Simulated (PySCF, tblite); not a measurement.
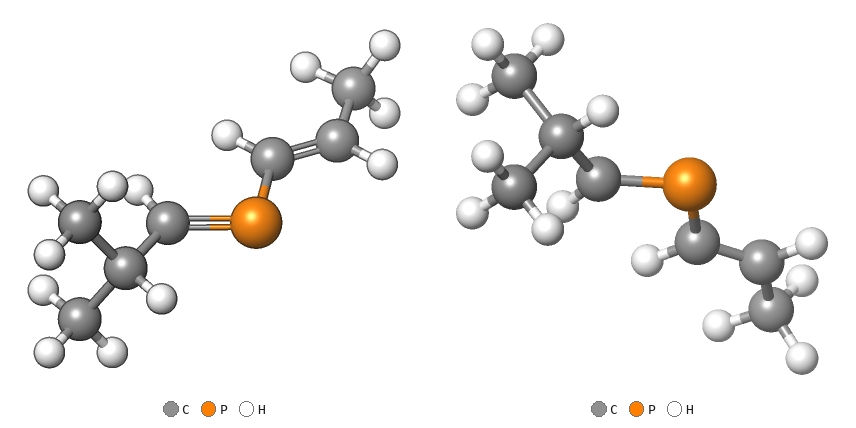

Both panels show the same species.

Computed geometry: GFN2-xTB optimisation. A GFN2-xTB frequency run at this geometry shows a minimum.

Describe the molecule.

It has 21 atoms: 7 carbon, 13 hydrogen and 1 phosphorus (C7H13P). SMILES: `C/C=C/P=C/C(C)C`. It has no ring. Among its groups: alkene. This geometry has Cs symmetry. Coordination: 4 C tetrahedral; 3 C trigonal planar; 1 P bent.

More results for the same structure follow; atom numbers are the same in all pictures, views and colours differ.

### Electronic properties

A GFN2-xTB frequency run at this geometry shows a minimum. Properties computed with PBE0/pcSseg-1, gas phase (PySCF 2.14.0).

What does the calculation give?

- dipole moment: 1.19 D
- HOMO energy (Kohn–Sham orbital): −6.42 eV
- LUMO energy (Kohn–Sham orbital): −1.37 eV
- HOMO–LUMO gap: 5.05 eV

### NMR shielding

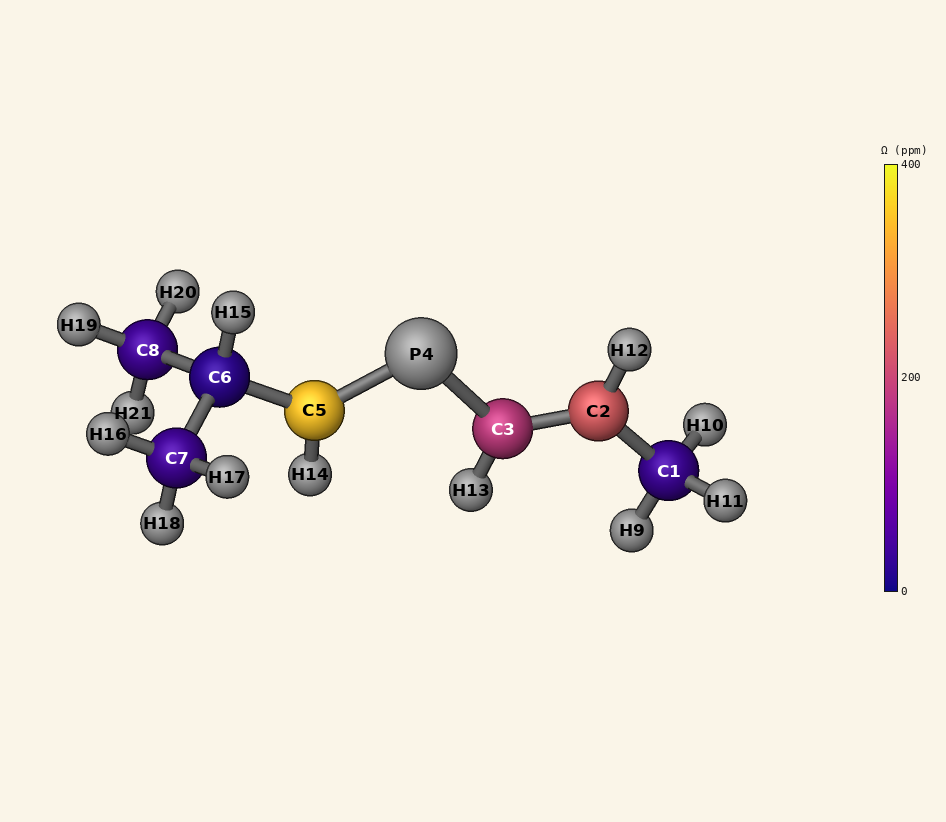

The C atoms are coloured by the span of their shielding tensor. A GFN2-xTB frequency run at this geometry shows a minimum. Method: GIAO PBE0/pcSseg-1 NMR shielding, non-relativistic, gas phase (PySCF 2.14.0). Principal shieldings σ11 ≤ σ22 ≤ σ33, span Ω = σ33 − σ11, skew κ = 3(σiso − σ22)/Ω.

Which C atom has the most anisotropic shielding?

C5, with a span of 352 ppm.

Give the shielding tensors of the C atoms.

```csv
atom,σ11,σ22,σ33,σiso,Ω,κ
C1,148.6,151.5,184.9,161.7,36.3,0.84
C2,−80.3,34.2,155.3,36.4,235.6,0.03
C3,−64.1,50.4,123.2,36.5,187.3,−0.22
C5,−220.7,15.1,131.2,−24.8,351.9,−0.34
C6,133.1,149.6,156.2,146.3,23.1,−0.43
"C7, C8",143.0,150.6,185.1,159.6,42.1,0.64
```

Shieldings and span in ppm.

### Charges

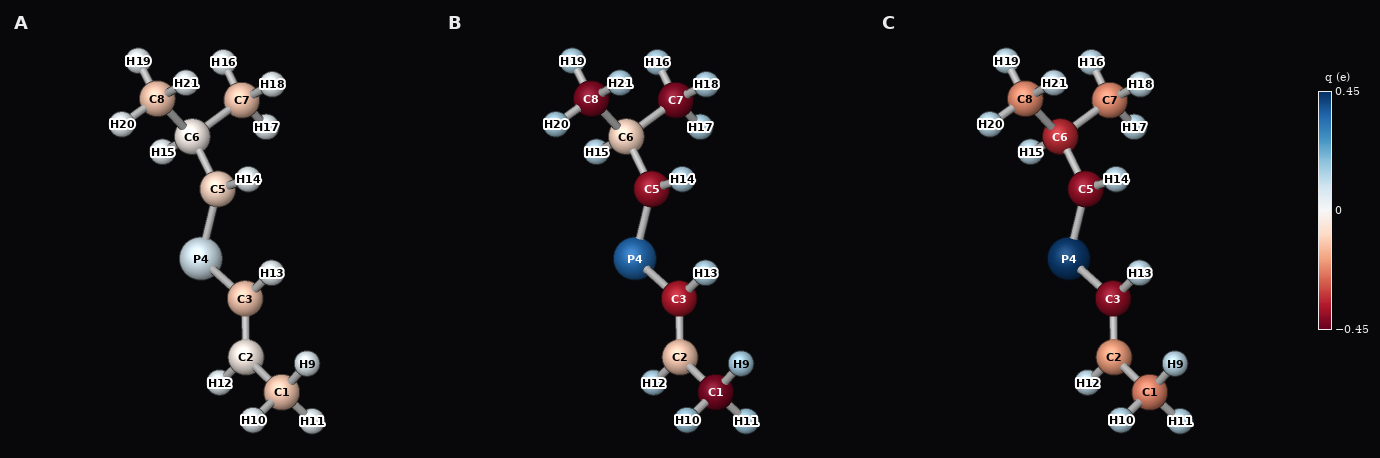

Atomic charges of one calculation by 3 schemes, on one colour scale. A GFN2-xTB frequency run at this geometry shows a minimum. Level of theory: PBE0/pcSseg-1 (PySCF 2.14.0).

The schemes are Hirshfeld, IAO, Mulliken. Which panel shows which?

A Hirshfeld, B IAO, C Mulliken.

List the charges (e), one line for each set of equivalent atoms.

```csv
atom,Hirshfeld,IAO,Mulliken
C1,−0.11,−0.42,−0.22
C2,−0.03,−0.11,−0.19
C3,−0.12,−0.36,−0.40
P4,0.08,0.36,0.43
C5,−0.09,−0.38,−0.39
C6,−0.02,−0.09,−0.33
"C7, C8",−0.12,−0.41,−0.21
H9,0.05,0.15,0.11
"H10, H11",0.05,0.15,0.13
H12,0.04,0.14,0.11
H13,0.04,0.14,0.11
H14,0.04,0.14,0.12
H15,0.03,0.13,0.12
"H16, H19",0.04,0.14,0.11
"H17, H20",0.04,0.14,0.12
"H18, H21",0.04,0.13,0.10
```

### Bond orders

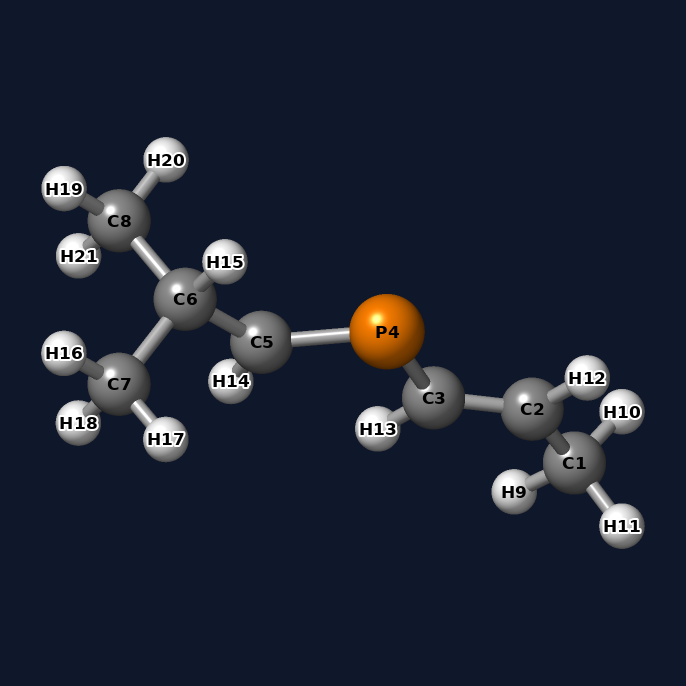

Every bond is drawn as one stick. A GFN2-xTB frequency run at this geometry shows a minimum. Level of theory: PBE0/pcSseg-1 (PySCF 2.14.0).

List the Mayer bond orders of C1–C2, C2–C3, C3–P4, P4–C5, C5–C6, C6–C7 (bonds between heavy atoms, one of each equivalent set).

```csv
bond,Mayer order,length (Å)
C1–C2,1.06,1.489
C2–C3,1.81,1.331
C3–P4,0.98,1.806
P4–C5,1.75,1.676
C5–C6,0.99,1.494
C6–C7,1.02,1.531
```

Mulliken values depend strongly on the basis set and can even reverse the polarity of a bond. The geometry is semi-empirical. Around P such bond lengths and angles can be off by a tenth of an ångström or more and by several degrees, and values that hang on the shape move with them.

Run time: one of the runs behind this, the PBE0/pcSseg-1 NMR shielding run (21 atoms in its input), needed 2.3 min on one thread (processor not recorded).
